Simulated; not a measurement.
# B6Br: a trial structure relaxed

Aim: relax a trial structure of B6Br and see where it ends.

Program: an electronic-structure code. Level of theory: DFT PBE, scalar-relativistic, plane waves, PAW. These are calculated values, not measurements.

### 1 The structure to begin with

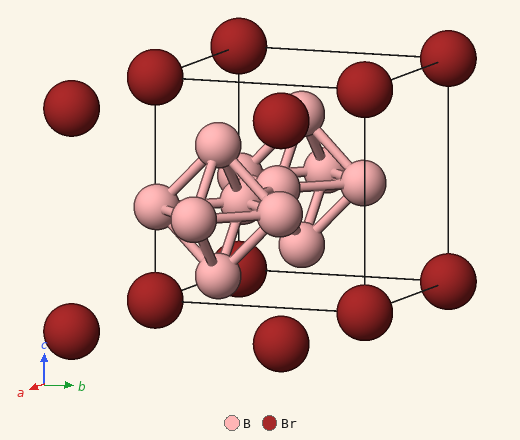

The starting structure, seen slightly off an axis (boron pink, bromine red). 2×1×1 cells are drawn. Atoms on the faces are drawn again on the opposite ones.

Coordinates:

```cif
data_structure
_symmetry_space_group_name_H-M 'Pm-3m'
_symmetry_Int_Tables_number 221
_cell_length_a 4.2208
_cell_length_b 4.2208
_cell_length_c 4.2208
_cell_angle_alpha 90.000
_cell_angle_beta 90.000
_cell_angle_gamma 90.000
_cell_volume 75.20
loop_
_atom_site_label
_atom_site_type_symbol
_atom_site_symmetry_multiplicity
_atom_site_Wyckoff_symbol
_atom_site_fract_x
_atom_site_fract_y
_atom_site_fract_z
_atom_site_occupancy
B1 B 6 f 0.20700 0.50000 0.50000 1
Br1 Br 1 a 0.00000 0.00000 0.00000 1
```

A structure generator made this guess: species swapped into a database cell of BaB6 (Pm-3m, No. 221), with Br on the Ba sites. Lengths come from tabulated atomic sizes and are only a guess.

### 2 Probe: one point on a coarse mesh

The input, input.yaml:

```yaml
crystal:
  lattice:
    - [4.22083193, 0.0, 0.0]
    - [0.0, 4.22083193, 0.0]
    - [0.0, 0.0, 4.22083193]
  atoms:
    - { symbol: B, position: [0.207, 0.5, 0.5] }
    - { symbol: B, position: [0.5, 0.207, 0.5] }
    - { symbol: B, position: [0.793, 0.5, 0.5] }
    - { symbol: B, position: [0.5, 0.793, 0.5] }
    - { symbol: B, position: [0.5, 0.5, 0.207] }
    - { symbol: B, position: [0.5, 0.5, 0.793] }
    - { symbol: Br, position: [0.0, 0.0, 0.0] }
basis:
  ecutwfc: 420
kpoints:
  mp_grid: { grid: [4, 4, 4] }
hamiltonian:
  xc: pbe
scf:
  occupations: { method: gaussian, width: 0.1 }
  lower_state_search: "off"
output:
  forces: true
  stress: true
  eigenvalues: true
```

The run is started by

```bash
$ dft run input.yaml --threads 1 --pin off --max-ram 2048MiB --backend cpu --events-out ev --progress --plain --runs-dir out
```

The log of the run:

```text
[... 34 lines left out ...]
SCF 1 converged in 7 iterations: F = -3714.170016 eV  dr2 = 9.87e-10
SCF converged after 7 iterations
Free energy (F): -3714.170016 eV
Harris-Foulkes:  -3714.170016 eV  (|F-HF|=8.29e-10)
Internal energy: -3714.158574 eV  (E = F + TS)
E sigma→0 (E₀):  -3714.164295 eV
Entropy (-TS):   -0.011442 eV (-1.635 meV/atom)
Fermi energy:    5.933968 eV
--- Per-component energies (eV) ---
  E_band       = 16.014227
  E_kinetic    = 419.475896
  E_local      = -390.119881  (includes V_loc(G=0)·N_el)
  E_nonlocal   = 143.713846
  E_hartree    = 99.083356
  E_xc         = -453.126713
  E_vxc        = -326.971874  (∫ρ·V_xc dr)
  E_paw        = -2718.828719  (= ΣΔE_a)
  E_vpaw       = -28.250124  (= ΣTr[D̂ρ^β])
  E_aug_tail   = -0.000014  (compensation charges beyond the density's cutoff)
  E_ewald      = -814.356346
  E_smearing   = -0.011442  (= −TS)
  E_closure    = -0.000000  (closes the sum)
  Σ components = -3714.170016   (vs F -3714.170016, Δ=0.00e0)
--- Forces (eV/Å), atoms counted from 1 ---
  atom   1  B     -2.52710639    -0.00000000     0.00000000
  atom   2  B      0.00000000    -2.52710639     0.00000000
  atom   3  B      2.52710639     0.00000000     0.00000000
  atom   4  B     -0.00000000     2.52710639     0.00000000
  atom   5  B      0.00000000     0.00000000    -2.52710639
  atom   6  B      0.00000000     0.00000000     2.52710639
  atom   7  Br    -0.00000000    -0.00000000    -0.00000000
  max |Σ_I F_I| component: 1.79e-15 eV/Å
--- Stress (GPa, compression-positive) ---
        4.233522       0.000000       0.000000
        0.000000       4.233522       0.000000
        0.000000       0.000000       4.233522
  P = ⅓ Tr σ = 4.2335 GPa (42.335 kbar)
--- Band table (eV; the first three rows and the last of 10) ---
  k-point 0: bands = ["-9.3599", "-7.3520", "-0.4598", "-0.4598", "-0.4598", "0.9890", "2.0183", "2.0183", "4.4613", "4.4613", "4.4613", "6.2262", "6.2262", "6.2262", "9.9739", "9.9739", "9.9739", "14.2221"]
  k-point 1: bands = ["-9.1490", "-7.5441", "-1.2839", "-0.1533", "-0.1533", "0.5075", "2.1320", "3.5253", "3.5687", "3.5687", "4.9518", "6.1337", "6.1337", "6.2930", "9.0036", "10.9668", "10.9668", "14.3873"]
  k-point 2: bands = ["-8.8433", "-7.8423", "-1.7138", "0.0374", "0.2988", "0.2988", "2.2566", "2.6202", "2.6202", "5.0094", "5.2696", "6.1941", "6.1941", "6.3623", "8.3022", "11.3170", "11.3170", "13.6955"]
  k-point 9: bands = ["-8.5522", "-7.4200", "-1.5373", "-1.5373", "-1.5373", "0.9061", "0.9061", "0.9061", "5.4366", "5.4366", "5.4366", "6.5167", "6.5167", "6.5167", "11.7634", "14.9991", "14.9991", "14.9991"]
```

Wall time 0.41 s (1 thread of AMD EPYC 9R45 (Zen 5), shared host); peak memory 0.36 GiB.

Read-out: pressure 4.2 GPa, largest force 2.53 eV/Å, gap on this mesh none (metal). A guess like this is first relaxed loosely on the coarse mesh.

### 3 Coarse relaxation

Edit input.yaml of step 2 so:

```diff
@@ -26 +26,6 @@
   eigenvalues: true
+relax:
+  adjacent_minimum: "off"
+  f_tol: 0.04
+  max_steps: 70
+  cell: { stress_tol: 0.4 }
```

The run is started by

```bash
$ dft run input.yaml --threads 1 --pin off --max-ram 2048MiB --backend cpu --events-out ev --progress --plain --runs-dir out
```

The log of the run:

```text
Warning: RAYON_NUM_THREADS=1 ignored (pool sized by the plan → 1); use --threads N
Engine: dft, x86_64-unknown-linux-gnu
Pseudopotentials: kind: paw
Pseudopotential: B, paw, valence charge 3, recommended cutoff 420 eV (normal), B.paw
Pseudopotential: Br, paw, valence charge 7, recommended cutoff 420 eV (normal), Br.paw
Functional definition: PBE
  parameter kappa = 0.804
  parameter beta = 0.06672455060314922
  exchange = pbe_x(kappa = kappa, mu = beta*pi^2/3)
  correlation = pbe_c(beta = beta)
Crystal: 7 atoms, lattice volume = 75.196 Å³
Basis set: ecut = 420 eV, 1419 PW (Γ), exchange–correlation on 60×60×60 points (8 copies of the dense FFT grid, shifted against one another)
Bands: 20, of which v1, the nominal top of the filled ones, is band 13 counted from 1 (12 counted from 0)
Symmetry: 48 space group operations
Space group: Pm-3m (ITA 221), of the structure as read, at distance tolerance 4.2e-5 Å
k-points: 10 of 64
Non-local potential: B, projectors of the file, l = 0: 2, l = 1: 2, l = 2: 1
Non-local potential: Br, projectors of the file, l = 0: 2, l = 1: 2, l = 2: 2
PAW form: soft (Blöchl's): semilocal exchange-correlation on the pseudo side does not see the compensation charge
PAW one-centre angular grid: B, 110 points (default); XC on 64 Gauss nodes
PAW one-centre angular grid: Br, 110 points (default); XC on 64 Gauss nodes
Initial density: superposition of atomic densities (neutral atoms: chi_scale 0, normalization atom), corrected by the library's trained network
Initial wavefunctions: pseudopotential atomic-orbital guess
Functional: x = pbe(κ = 0.804, μ = 0.2195149727645171), c = pbe(β = 0.06672455060314922)
SCF iter   1: F=—  HF=-3714.280731 eV  |F-HF|=—  |Δ(HF+E_count)|=         —  Δρ=1.65e-2  dr2=5.65e-1  ethr=1.77e-3  ⟨swp⟩=6.5  Hψ=1129  notcnv=0  defer=6
preconditioner: auto → Resta (q_TF=auto, 2.271 Å⁻¹)  ε∞=4.7  [insulator: Δε(μ)=0.103 eV  Ē_g=11.130 eV  σ=0.100 eV  W_gap=0.52  n_scr=18 (ndim 8)  ℏωp=21.4 eV  f_vac=0.000  D(μ)=3.77/eV (n_scr^D=32)  ε∞_Penn≈4.7]
SCF iter   2: F=—  HF=-3714.213986 eV  |F-HF|=—  |Δ(HF+E_count)|=   6.67e-2  Δρ=9.99e-3  dr2=2.19e-1  ethr=1.77e-3  ⟨swp⟩=1.0  Hψ=280  notcnv=0  defer=7
SCF iter   3: F=—  HF=-3714.170674 eV  |F-HF|=—  |Δ(HF+E_count)|=   4.33e-2  Δρ=1.71e-3  dr2=6.74e-3  ethr=8.74e-4  ⟨swp⟩=2.1  Hψ=263  notcnv=0  defer=7
SCF iter   4: F=—  HF=-3714.170075 eV  |F-HF|=—  |Δ(HF+E_count)|=   5.99e-4  Δρ=4.04e-4  dr2=2.00e-4  ethr=2.70e-5  ⟨swp⟩=2.5  Hψ=363  notcnv=0  defer=12
SCF iter   5: F=—  HF=-3714.170033 eV  |F-HF|=—  |Δ(HF+E_count)|=   4.20e-5  Δρ=3.91e-5  dr2=9.76e-7  ethr=7.99e-7  ⟨swp⟩=2.1  Hψ=286  notcnv=0  defer=12
SCF iter   6: F=—  HF=-3714.170016 eV  |F-HF|=—  |Δ(HF+E_count)|=   1.75e-5  Δρ=6.66e-6  dr2=2.93e-8  ethr=4.00e-10  ⟨swp⟩=11.7  Hψ=1260  notcnv=0
SCF iter   7: F=-3714.170016 eV  HF=-3714.170016 eV  |F-HF|=7.78e-10  |Δ(HF+E_count)|=   2.66e-8  Δρ=1.05e-6  dr2=1.00e-9  ethr=1.17e-10  ⟨swp⟩=2.4  Hψ=643  notcnv=0
SCF 1 converged in 7 iterations: F = -3714.170016 eV  dr2 = 1.00e-9
relax step   1: F+E_penalty+E_count = -3714.17001589 eV  Δ(F+E_penalty+E_count) = +0.000e0 eV  max|allowed force component| = 2.527e0 eV/Å  Δτ_max = 0.0000 Å  P = +4.234 GPa  Ω = 75.196 Å³  (7 SCF iters, dr2 threshold 1.00e-7 eV, accepted)
Crystal: 7 atoms, lattice volume = 74.598 Å³
Initial density: handed on by an earlier stage of this run
Initial wavefunctions: those handed on with the density
iter 1 solved again at ethr=1.66e-4 eV; its pass at ethr=3.10e-3 eV (dr2=4.14e-2 eV) is discarded
SCF iter   1: F=—  HF=-3714.415949 eV  |F-HF|=—  |Δ(HF+E_count)|=         —  Δρ=6.84e-3  dr2=4.10e-2  ethr=1.66e-4  ⟨swp⟩=1.8  Hψ=1164  notcnv=0
preconditioner: auto → Resta (q_TF=auto, 2.274 Å⁻¹)  ε∞=4.7  [insulator: Δε(μ)=0.240 eV  Ē_g=11.147 eV  σ=0.100 eV  W_gap=0.90  n_scr=18 (ndim 8)  ℏωp=21.5 eV  f_vac=0.000  D(μ)=1.51/eV (n_scr^D=6)  ε∞_Penn≈4.7]
SCF iter   2: F=—  HF=-3714.404118 eV  |F-HF|=—  |Δ(HF+E_count)|=   1.18e-2  Δρ=3.26e-3  dr2=8.69e-3  ethr=1.64e-4  ⟨swp⟩=2.0  Hψ=265  notcnv=0
SCF iter   3: F=—  HF=-3714.400950 eV  |F-HF|=—  |Δ(HF+E_count)|=   3.17e-3  Δρ=1.60e-4  dr2=1.58e-5  ethr=3.48e-5  ⟨swp⟩=2.5  Hψ=303  notcnv=0
SCF iter   4: F=—  HF=-3714.400928 eV  |F-HF|=—  |Δ(HF+E_count)|=   2.22e-5  Δρ=2.46e-5  dr2=5.25e-7  ethr=6.32e-8  ⟨swp⟩=2.8  Hψ=336  notcnv=0
iter 5 did not close the SCF: its close was put off for the readings that it lacked (scf_convergence_deferred on its scf_iter line)
SCF iter   5: F=-3714.400929 eV  HF=-3714.400929 eV  |F-HF|=3.43e-8  |Δ(HF+E_count)|=   3.19e-7  Δρ=6.38e-6  dr2=2.71e-8  ethr=2.10e-9  ⟨swp⟩=2.1  Hψ=310  notcnv=0
SCF iter   6: F=-3714.400929 eV  HF=-3714.400929 eV  |F-HF|=5.19e-10  |Δ(HF+E_count)|=   4.04e-8  Δρ=9.69e-7  dr2=6.36e-10  ethr=1.08e-10  ⟨swp⟩=3.1  Hψ=817  notcnv=0
SCF 2 converged in 6 iterations: F = -3714.400929 eV  dr2 = 6.36e-10
relax step   2: F+E_penalty+E_count = -3714.40092867 eV  Δ(F+E_penalty+E_count) = -2.309e-1 eV  max|allowed force component| = 1.260e0 eV/Å  Δτ_max = 0.0215 Å  P = +3.848 GPa  Ω = 74.598 Å³  energy of the carried Pulay correction = +8.538e-4 eV  (6 SCF iters, dr2 threshold 7.00e-7 eV, accepted)
Crystal: 7 atoms, lattice volume = 76.092 Å³
Basis set: ecut = 420 eV, 1503 PW (Γ), exchange–correlation on 60×60×60 points (8 copies of the dense FFT grid, shifted against one another)
iter 1 solved again at ethr=6.19e-4 eV; its pass at ethr=3.10e-3 eV (dr2=1.55e-1 eV) is discarded
SCF iter   1: F=—  HF=-3714.531440 eV  |F-HF|=—  |Δ(HF+E_count)|=         —  Δρ=8.49e-3  dr2=1.54e-1  ethr=6.19e-4  ⟨swp⟩=1.6  Hψ=1152  notcnv=0
preconditioner: auto → Resta (q_TF=auto, 2.266 Å⁻¹)  ε∞=4.8  [insulator: Δε(μ)=0.275 eV  Ē_g=10.962 eV  σ=0.100 eV  W_gap=0.93  n_scr=18 (ndim 8)  ℏωp=21.3 eV  f_vac=0.000  D(μ)=1.22/eV (n_scr^D=6)  ε∞_Penn≈4.8]
SCF iter   2: F=—  HF=-3714.500159 eV  |F-HF|=—  |Δ(HF+E_count)|=   3.13e-2  Δρ=4.31e-3  dr2=4.38e-2  ethr=6.18e-4  ⟨swp⟩=1.0  Hψ=200  notcnv=0
SCF iter   3: F=—  HF=-3714.488174 eV  |F-HF|=—  |Δ(HF+E_count)|=   1.20e-2  Δρ=5.09e-4  dr2=4.47e-4  ethr=1.75e-4  ⟨swp⟩=2.2  Hψ=285  notcnv=0
SCF iter   4: F=—  HF=-3714.488075 eV  |F-HF|=—  |Δ(HF+E_count)|=   9.88e-5  Δρ=7.48e-5  dr2=3.59e-6  ethr=1.79e-6  ⟨swp⟩=2.3  Hψ=341  notcnv=0
iter 5 did not close the SCF: its close was put off for the readings that it lacked (scf_convergence_deferred on its scf_iter line)
SCF iter   5: F=-3714.488077 eV  HF=-3714.488077 eV  |F-HF|=3.86e-7  |Δ(HF+E_count)|=   1.61e-6  Δρ=2.24e-5  dr2=3.50e-7  ethr=1.43e-8  ⟨swp⟩=2.3  Hψ=317  notcnv=0
SCF iter   6: F=-3714.488077 eV  HF=-3714.488077 eV  |F-HF|=1.15e-8  |Δ(HF+E_count)|=   4.59e-7  Δρ=3.07e-6  dr2=7.29e-9  ethr=1.40e-9  ⟨swp⟩=5.4  Hψ=1051  notcnv=0
SCF 3 converged in 6 iterations: F = -3714.488077 eV  dr2 = 7.29e-9
relax step   3: F+E_penalty+E_count = -3714.48807745 eV  Δ(F+E_penalty+E_count) = -8.715e-2 eV  max|allowed force component| = 4.455e-3 eV/Å  Δτ_max = 0.0189 Å  P = +0.207 GPa  Ω = 76.092 Å³  energy of the carried Pulay correction = -1.267e-3 eV  (6 SCF iters, dr2 threshold 7.00e-7 eV, accepted)
Initial wavefunctions: pseudopotential atomic-orbital guess (no wavefunctions were taken with the density)
iter 1 solved again at ethr=6.61e-8 eV; its pass at ethr=3.10e-3 eV (dr2=1.65e-5 eV) is discarded
SCF iter   1: F=—  HF=-3714.489339 eV  |F-HF|=—  |Δ(HF+E_count)|=         —  Δρ=3.07e-5  dr2=8.79e-8  ethr=6.61e-8  ⟨swp⟩=4.0  Hψ=1830  notcnv=0
preconditioner: auto → Resta (q_TF=auto, 2.266 Å⁻¹)  ε∞=4.8  [insulator: Δε(μ)=0.261 eV  Ē_g=10.954 eV  σ=0.100 eV  W_gap=0.92  n_scr=18 (ndim 8)  ℏωp=21.3 eV  f_vac=0.000  D(μ)=1.33/eV (n_scr^D=6)  ε∞_Penn≈4.8]
SCF iter   2: F=—  HF=-3714.489319 eV  |F-HF|=—  |Δ(HF+E_count)|=   1.96e-5  Δρ=1.65e-5  dr2=2.42e-8  ethr=3.51e-10  ⟨swp⟩=2.7  Hψ=341  notcnv=0
iter 3 did not close the SCF: its close was put off for the readings that it lacked (scf_convergence_deferred on its scf_iter line)
SCF iter   3: F=-3714.489319 eV  HF=-3714.489319 eV  |F-HF|=4.12e-10  |Δ(HF+E_count)|=   2.07e-7  Δρ=7.03e-7  dr2=3.82e-10  ethr=9.70e-11  ⟨swp⟩=2.1  Hψ=319  notcnv=0
iter 4 did not close the SCF: its close was put off for the readings that it lacked (scf_convergence_deferred on its scf_iter line)
SCF iter   4: F=-3714.489319 eV  HF=-3714.489319 eV  |F-HF|=7.19e-11  |Δ(HF+E_count)|=  3.42e-10  Δρ=2.44e-7  dr2=5.97e-11  ethr=1.53e-12  ⟨swp⟩=2.2  Hψ=324  notcnv=0
iter 5 did not close the SCF: its close was put off for the readings that it lacked (scf_convergence_deferred on its scf_iter line)
SCF iter   5: F=-3714.489319 eV  HF=-3714.489319 eV  |F-HF|=1.82e-12  |Δ(HF+E_count)|=  8.69e-11  Δρ=4.04e-8  dr2=8.73e-13  ethr=1.00e-12  ⟨swp⟩=2.1  Hψ=283  notcnv=0
SCF iter   6: F=-3714.489319 eV  HF=-3714.489319 eV  |F-HF|=9.09e-13  |Δ(HF+E_count)|=  2.73e-12  Δρ=4.05e-9  dr2=1.18e-14  ethr=1.00e-12  ⟨swp⟩=1.9  Hψ=519  notcnv=0
SCF 4 converged in 6 iterations: F = -3714.489319 eV  dr2 = 1.18e-14
relax step   4: F+E_penalty+E_count = -3714.48931921 eV  Δ(F+E_penalty+E_count) = -1.242e-3 eV  max|allowed force component| = 3.909e-3 eV/Å  Δτ_max = 0.0000 Å  P = +0.205 GPa  Ω = 76.092 Å³  stress off target by 2.05e-1 GPa  SCF on the basis re-selected at this cell (its energy is not comparable with the rows above)  (6 SCF iters)
basis re-selected at this cell: Δ(F+E_penalty+E_count) = -1.242e-3 eV, ΔP = -0.002 GPa vs the last step (what re-selecting the basis moved, of the pressure what is left beyond the Pulay correction that the steps carried, after the strain that the cell walked since its last selection, with what the two solves' SCF thresholds leave and, on support functions, any second-order correction that the steps lacked; it is no measure of the basis error at this ecutwfc). This SCF's stress stands 2.05e-1 GPa from its target on what of the cell is left free (relax.cell.stress_tol is 4.00e-1 GPa) and its largest allowed force component is 3.91e-3 eV/Å (relax.f_tol is 4.00e-2 eV/Å): within both
SCF converged after 6 iterations
Free energy (F): -3714.489319 eV
Harris-Foulkes:  -3714.489319 eV  (|F-HF|=9.09e-13)
Internal energy: -3714.482658 eV  (E = F + TS)
E sigma→0 (E₀):  -3714.485989 eV
Entropy (-TS):   -0.006661 eV (-0.952 meV/atom)
Fermi energy:    5.966669 eV
--- Per-component energies (eV) ---
  E_band       = 16.808275
  E_kinetic    = 414.020898
  E_local      = -370.443477  (includes V_loc(G=0)·N_el)
  E_nonlocal   = 143.880102
  E_hartree    = 91.327822
  E_xc         = -451.788045
  E_vxc        = -325.233008  (∫ρ·V_xc dr)
  E_paw        = -2718.621351  (= ΣΔE_a)
  E_vpaw       = -28.071869  (= ΣTr[D̂ρ^β])
  E_aug_tail   = -0.000017  (compensation charges beyond the density's cutoff)
  E_ewald      = -822.858591
  E_smearing   = -0.006661  (= −TS)
  E_closure    = -0.000000  (closes the sum)
  Σ components = -3714.489319   (vs F -3714.489319, Δ=0.00e0)
--- Forces (eV/Å), atoms counted from 1 ---
  atom   1  B     -0.00390863     0.00000000     0.00000000
  atom   2  B     -0.00000000    -0.00390863     0.00000000
  atom   3  B      0.00390863    -0.00000000     0.00000000
  atom   4  B      0.00000000     0.00390863    -0.00000000
  atom   5  B     -0.00000000    -0.00000000    -0.00390863
  atom   6  B      0.00000000     0.00000000     0.00390863
  atom   7  Br    -0.00000000    -0.00000000    -0.00000000
  max |Σ_I F_I| component: 1.01e-17 eV/Å
--- Stress (GPa, compression-positive) ---
        0.204683      -0.000000      -0.000000
        0.000000       0.204683      -0.000000
       -0.000000      -0.000000       0.204683
  P = ⅓ Tr σ = 0.2047 GPa (2.047 kbar)
--- Band table (eV; the first three rows and the last of 10) ---
  k-point 0: bands = ["-9.2818", "-6.7800", "-0.2391", "-0.2391", "-0.2391", "0.9517", "1.4653", "1.4653", "4.4905", "4.4905", "4.4905", "6.6072", "6.6072", "6.6072", "9.4570", "9.4570", "9.4570", "13.8684", "13.8684", "15.3202"]
  k-point 1: bands = ["-9.0999", "-6.9415", "-1.2639", "0.0950", "0.0950", "0.4740", "1.5679", "3.1871", "3.6273", "3.6273", "4.8944", "6.2768", "6.2768", "6.6815", "8.5588", "10.5839", "10.5839", "13.9293", "14.6316", "15.1786"]
  k-point 2: bands = ["-8.8697", "-7.1661", "-1.7371", "0.0223", "0.6216", "0.6216", "1.6794", "2.6069", "2.6069", "4.7422", "5.0616", "6.2778", "6.2778", "6.7593", "7.8987", "10.9085", "10.9085", "13.5518", "13.7897", "16.1743"]
  k-point 9: bands = ["-8.5818", "-6.5975", "-1.5626", "-1.5626", "-1.5626", "0.8515", "0.8515", "0.8515", "5.3268", "5.3268", "5.3268", "6.5613", "6.5613", "6.5613", "12.6944", "14.1282", "14.1282", "14.1282", "14.8857", "14.8857"]
--- Relaxed structure (3 steps of the walk, 3 accepted, 1 SCFs on fresh bases) ---
  F+E_penalty+E_count = -3714.48931921 eV   max|allowed force component| = 3.909e-3 eV/Å   (the final SCF, on the basis selected at the relaxed cell)
  cell:  # Å, volume = 76.0921 Å³
    - [4.237533111919162, -8.345696425678021e-34, 6.419766481290786e-35]
    - [-8.345696425678021e-34, 4.237533111919162, 0.0]
    - [1.2839532962581572e-34, 0.0, 4.237533111919162]
  atoms:
    - { symbol: B, position: [0.19743205273450437, 0.5, 0.5] }
    - { symbol: B, position: [0.5, 0.19743205273450437, 0.5] }
    - { symbol: B, position: [0.8025679472654956, 0.5, 0.5] }
    - { symbol: B, position: [0.5, 0.8025679472654956, 0.5] }
    - { symbol: B, position: [0.5, 0.5, 0.19743205273450437] }
    - { symbol: B, position: [0.5, 0.5, 0.8025679472654956] }
    - { symbol: Br, position: [5.871298443888979e-19, 5.87129844388896e-19, 7.045558132666747e-19] }
```

Run time: 1.5 s. Hardware: 1 thread of AMD EPYC 9R45 (Zen 5), shared host; peak memory 0.38 GiB.

Step by step:

| step | E - E(step 1) (eV/cell) | largest force component (eV/Å) | pressure (GPa) | volume (Å³) |
| --- | --- | --- | --- | --- |
| 1 | 0.0000 | 2.5271 | 4.23 | 75.20 |
| 2 | -0.2309 | 1.2600 | 3.85 | 74.60 |
| 3 | -0.3181 | 0.0045 | 0.21 | 76.09 |
| 4 | -0.3193 | 0.0039 | 0.20 | 76.09 |

Step 1 is the start. Step 4 repeats the geometry before it on a plane-wave basis chosen anew for that cell, so its energy need not be comparable with the rows above.

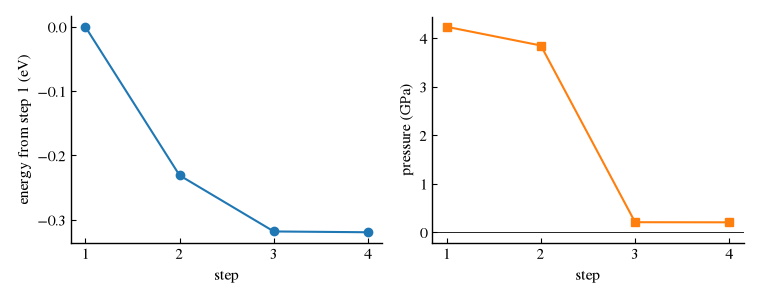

Energy and pressure along the relaxation.

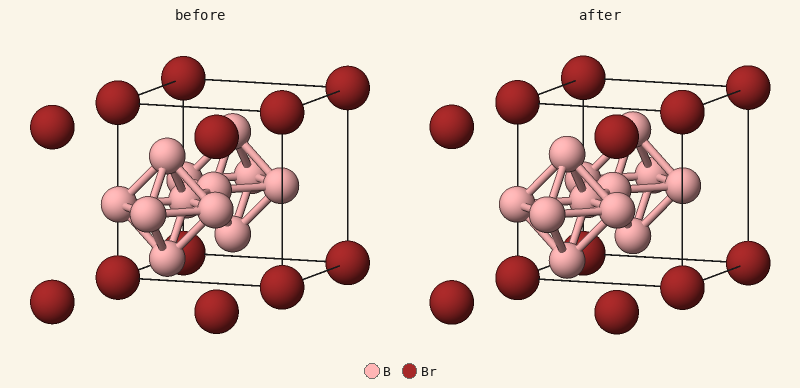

The structure before (left) and after (right) the relaxation, drawn at the same scale. The change is too small to see at this scale.

|  | before | after | change |
| --- | --- | --- | --- |
| a (Å) | 4.221 | 4.238 | +0.4 % |
| b (Å) | 4.221 | 4.238 | +0.4 % |
| c (Å) | 4.221 | 4.238 | +0.4 % |
| volume (Å³/atom) | 10.74 | 10.87 | +1.2 % |
| shortest distance (Å) | 1.747 | 1.673 | -4.2 % |
| space group (0.01 Å) | Pm-3m | Pm-3m | same |

Forces and stress were held to the start's 48 operations: a distortion of lower symmetry was not tested.

(Part 1 of 2 ends here.)
